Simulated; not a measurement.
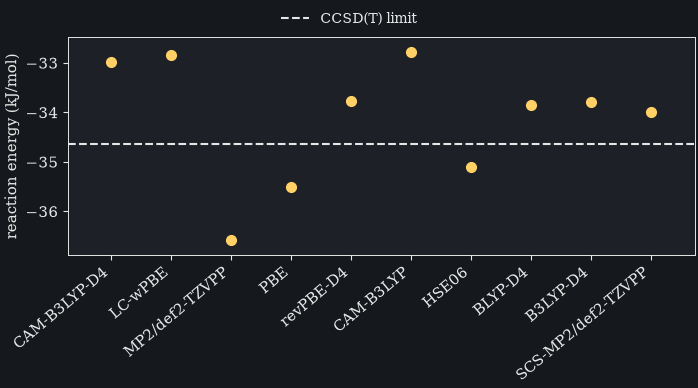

Electronic reaction energy of CH₇BNP (CB(N)P) + GeH₃SCl ([SH][GeH2][Cl]) → CH₅BClN (CB(N)Cl) + GePH₅S ([PH2][GeH2][SH]) (SMILES in brackets) at several levels (functionals in def2-TZVPP unless a basis is named), isolated molecules at PBE0-D4 triple-zeta geometries, minima by their frequencies, no zero-point or thermal terms. The line is frozen-core CCSD(T) at the basis limit (MP2 extrapolated from triple and quadruple zeta, plus CCSD(T) less MP2 in a smaller set). No dispersion term is added to LC-wPBE, PBE, CAM-B3LYP and HSE06. The distance of MP2/def2-TZVPP and SCS-MP2/def2-TZVPP to the limit includes basis error.

### Which level comes closest to the line (CCSD(T) limit), and which misses most?

Closest HSE06 (−35.1 kJ/mol), against −34.6 kJ/mol; farthest MP2/def2-TZVPP (−36.6 kJ/mol).

### Give the values.

```csv
level,kJ/mol,less CCSD(T) limit
CAM-B3LYP-D4,−33.0,1.7
LC-wPBE,−32.8,1.8
MP2/def2-TZVPP,−36.6,−1.9
PBE,−35.5,−0.9
revPBE-D4,−33.8,0.9
CAM-B3LYP,−32.8,1.9
HSE06,−35.1,−0.5
BLYP-D4,−33.8,0.8
B3LYP-D4,−33.8,0.8
SCS-MP2/def2-TZVPP,−34.0,0.6
CCSD(T) limit,−34.6,0.0
```

Caveats: no scalar relativity up to krypton; outer-core shells are correlated without core-valence functions, which makes the correlated values less sure.
